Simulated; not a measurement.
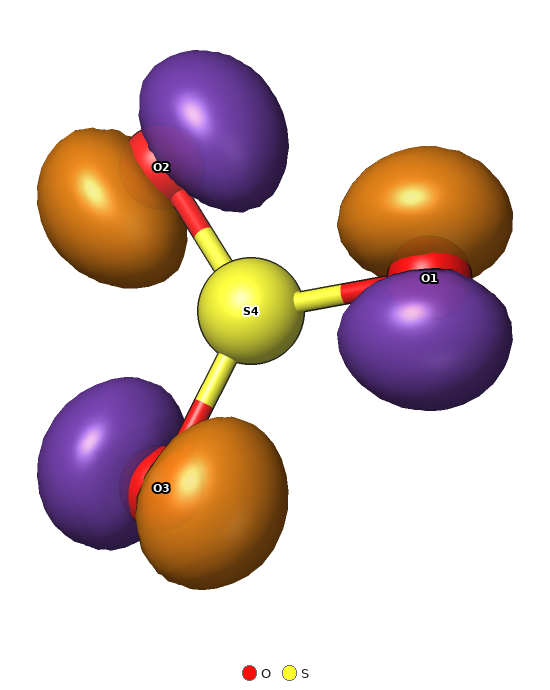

Figure. SO$_{3}$ (SMILES O=S(=O)=O). The HOMO at ±0.2 Å⁻³ᐟ² (orange and purple are the two phases), seen at a tilt.

Geometry: B3LYP/6-31G*.

Computed with an electronic-structure code, isolated molecule in a Gaussian basis; Kohn-Sham density functional theory, functional PBE0.

> What is the character of this orbital?

By Hirshfeld shares it lies mainly on O1 (30 %), O2 (30 %) and O3 (30 %); it is symmetric in the molecular plane (an in-plane orbital: σ, lone-pair or in-plane π type); largely a combination of lone pairs on O1, O2 and O3. Its energy is −10.12 eV.

The run behind this (4 atoms in its input) took 4.2 s of wall time on one thread of Arm Neoverse V2. The host was shared, so the time is rough. The program was a development build.
